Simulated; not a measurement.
## C3H8OS: a failed or faulty run and its cure

System: C3H8OS, SMILES COCSC.
Method of run 1: RKS PBE/def2-SVP.

The geometry comes from this level: PBE0-D4/def2-TZVP. Text and figures count atoms from 1; the logs count them from 0 in places.

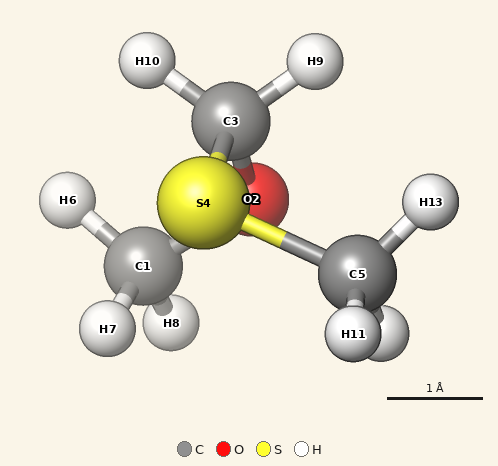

Fig. 1: The structure as given in the input (ball-and-stick view, seen at a tilt; atoms are numbered from 1 in the order of the input). Bond lengths as drawn: C–H 1.09 to 1.10 Å, C–O 1.39 to 1.41 Å and C–S 1.80 to 1.81 Å.

### Input file, run 1
```yaml
crystal:
  periodic: [false, false, false]
  atoms:
    - {symbol: C, position_ang: [-1.290302, 1.172192, 0.934574]}
    - {symbol: O, position_ang: [-0.029963, 1.183710, 0.309675]}
    - {symbol: C, position_ang: [0.806672, 0.148447, 0.718022]}
    - {symbol: S, position_ang: [0.329316, -1.504144, 0.156894]}
    - {symbol: C, position_ang: [0.573502, -1.280465, -1.610762]}
    - {symbol: H, position_ang: [-1.190181, 1.273172, 2.023787]}
    - {symbol: H, position_ang: [-1.835586, 0.247757, 0.715577]}
    - {symbol: H, position_ang: [-1.847654, 2.024351, 0.547163]}
    - {symbol: H, position_ang: [1.799512, 0.380145, 0.328308]}
    - {symbol: H, position_ang: [0.858238, 0.075428, 1.812812]}
    - {symbol: H, position_ang: [0.246635, -2.197392, -2.101339]}
    - {symbol: H, position_ang: [-0.026235, -0.447568, -1.977340]}
    - {symbol: H, position_ang: [1.626545, -1.110433, -1.842672]}
basis:
  gaussian: {orbitals: def2-SVP}
hamiltonian: {xc: {name: PBE}}
outputs: {forces: true}
```

Launched with:
```bash
dft run in.yaml --threads 4 --pin off --events-out ev --progress --plain --max-ram 10444MiB
```

Hardware: 4 threads of Arm Neoverse V1, 23 GiB of memory available, shared host.

### Output (run 1)
```
Error: YAML parse error: error: line 20 column 1: unknown field `outputs`, expected one of crystal, accuracy, basis, kpoints, hamiltonian, magnetization, projection, total_charge, correlation, batch, efield, external_charges, scf, relax, neb, saddle, md, ramp, phonons, dielectric, real_time, elastic, magnetic_configurations, gw, evaluate, workflow, output, checkpoint, execution
  --> <input>:20:1
   |
18 |   gaussian: {orbitals: def2-SVP}
19 | hamiltonian: {xc: {name: PBE}}
20 | outputs: {forces: true}
   | ^ unknown field `outputs`, expected one of crystal, accuracy, basis, kpoints, hamiltonian, magnetization, projection, total_charge, correlation, batch, efield, external_charges, scf, relax, neb, saddle, md, ramp, phonons, dielectric, real_time, elastic, magnetic_configurations, gw, evaluate, workflow, output, checkpoint, execution
```

### Diagnose this run and give a change of the input that cures it.

This input holds a deliberate fault: key. The program refused the input: “YAML parse error: error: line 20 column 1: unknown field `outputs`, expected one of crystal, accuracy, basis, kpoints, hamiltonian, magnetization, projection, total_charge, correlation, batch, efield, external_charges, scf, relax, neb, saddle, md, ramp, phonons, dielectric, real_time, elastic, magnetic_configurations, …”

A run of the same system that converges differs from this input as follows (lines with − go, lines with + come):
```diff
-hamiltonian: {xc: {name: PBE}}
-outputs: {forces: true}
+correlation: {method: ccsd_t}
```

### Output (run 2)
```
Functional definition: HF
  exchange = exact_x
  correlation = 0
1142 factors; integrals over basis functions are off by at most 1.3e-3 eV
mean field evaluation 1: about -16062.1893 eV, gradient 2.8e1 eV
mean field evaluation 2: about -16062.1969 eV, gradient 2.8e1 eV
mean field evaluation 4: about -16064.4180 eV, gradient 4.5e0 eV
mean field evaluation 8: about -16064.4666 eV, gradient 1.6e-4 eV
mean field evaluation 16: about -16064.4651 eV, gradient 5.4e-1 eV
mean field -16064.46659176 eV, -590.3582583606 hartree, gradient 1.1e-6 eV, S^2 0.000000; 0 other end points of the search recorded, 0 dependent functions left out
9 core orbitals not correlated: weight in the atoms' cores, before any rotation towards them, 1.000 or more for the frozen orbitals, at most 0.000 for the correlated occupied ones
reference -16064.46659176 eV, -590.3582583606 hartree; 16, 16 occupied and 89, 89 virtual orbitals, 1142 factors
second order -20.32360257 eV of doubles, -0.00000000 eV of singles
cycle   1  -21.31574125 eV  change   -9.9e-1 eV  update   9.7e-2
cycle   2  -21.86801564 eV  change   -5.5e-1 eV  update   2.8e-2
cycle   3  -21.98016532 eV  change   -1.1e-1 eV  update   1.3e-2
cycle   4  -21.97959066 eV  change    5.7e-4 eV  update   3.0e-3
cycle   5  -21.97991132 eV  change   -3.2e-4 eV  update   1.3e-3
cycle   6  -21.98013635 eV  change   -2.3e-4 eV  update   4.4e-4
cycle   7  -21.97990632 eV  change    2.3e-4 eV  update   1.7e-4
cycle   8  -21.97985618 eV  change    5.0e-5 eV  update   5.2e-5
cycle   9  -21.97985586 eV  change    3.2e-7 eV  update   1.7e-5
perturbative correction -0.62604822 eV, -0.0230068477 hartree
Total energy: -16087.07249584 eV, -591.1890100127 hartree
```

### The two runs side by side

```csv
quantity,run 1,run 2
outcome,refused,converged
total energy (hartree),–,−591.189010
```
